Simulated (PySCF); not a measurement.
**AlAs (triplet): density, localisation and related maps**

| atom | x (Å) | y (Å) | z (Å) |
| --- | --- | --- | --- |
| Al | 0.0000 | 0.0000 | -1.8667 |
| As | 0.0000 | 0.0000 | 0.6723 |

All numbers below come from PBE0/def2-TZVPPD, non-relativistic Hamiltonian with scalar-relativistic core potentials where named, at a bond length of 2.539 Å in PySCF 2.14.0.

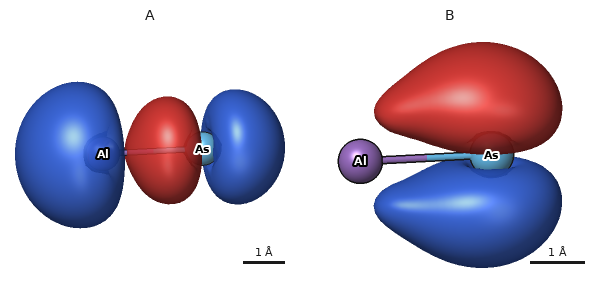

Figure 1. Two frontier α-spin orbitals, each drawn at the value that holds 80 % of its norm (blue and red are the two phases), in no order; of a degenerate pair one member is drawn.

Q: Name the orbitals and rank them from lowest to highest energy.

A: Orbital B: π, occupied in this spin, −6.96 eV; mainly on As (90 %).
Orbital A: σ, occupied in this spin, −5.73 eV; shared between the atoms (Al 55 %, As 45 %).

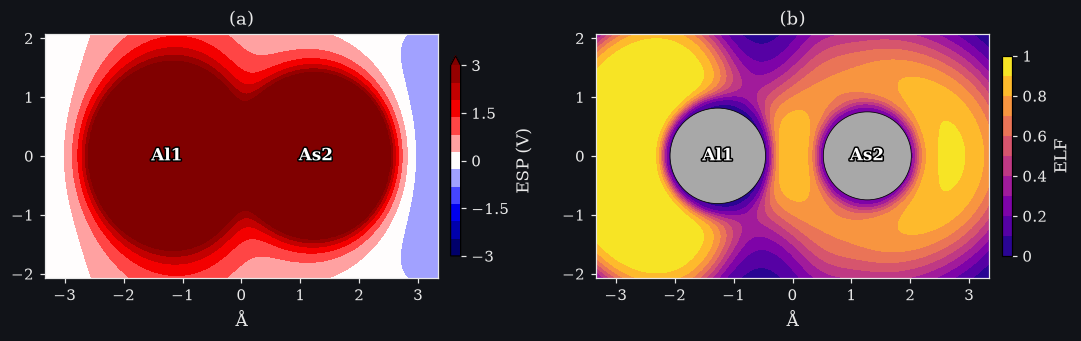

Figure 2. (a) electrostatic potential; (b) electron localisation function on a plane that holds the molecular axis. Grey discs cover the atomic cores in the ELF map.

Q: What do the fields say about this system?

A: The plane passes through Al and As nuclei.
Al–As (2.54 Å): the ELF peaks at about 0.90 between the atoms; a covalent bond.
The ELF also peaks beside As2, away from the bonds: non-bonding electrons, paired or unpaired.
In this plane, outside the dense part of the molecule, the potential is most negative (−0.7 V) near As2.

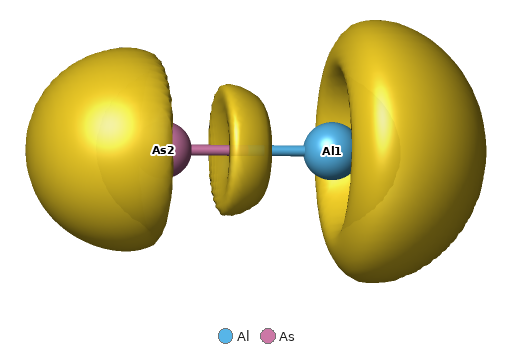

Figure 3. Isosurface of the ELF at 0.75 (yellow), seen from one side. Core shells and regions of very low density are left out.

Q: Identify the bonds, lone pairs and shells in this picture.

A: At this value the surface marks out one region between bonded Al–As atoms (shared pairs), one lobe on Al, pointing away from the bonds (non-bonding electrons) and one lobe on As, pointing away from the bonds (non-bonding electrons).

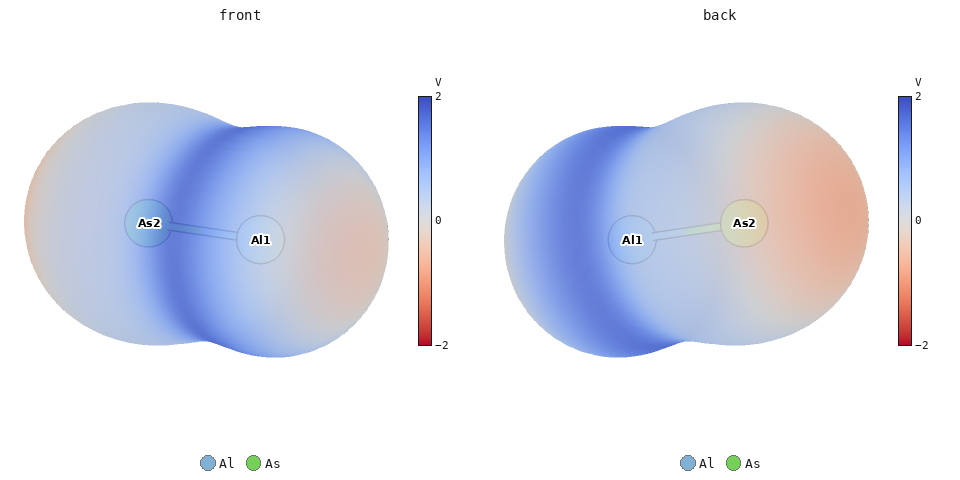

Figure 4. The electrostatic potential painted on the density surface at 0.002 e/bohr³, seen from the front and from behind; red is negative and blue positive.

Q: Which sites attract a positive test charge, and which a negative one?

A: A positive charge is drawn to the negative regions and a negative charge to the positive ones. The most negative region (about −0.7 V) lies over As2, the most positive (about +1.6 V) over Al1.
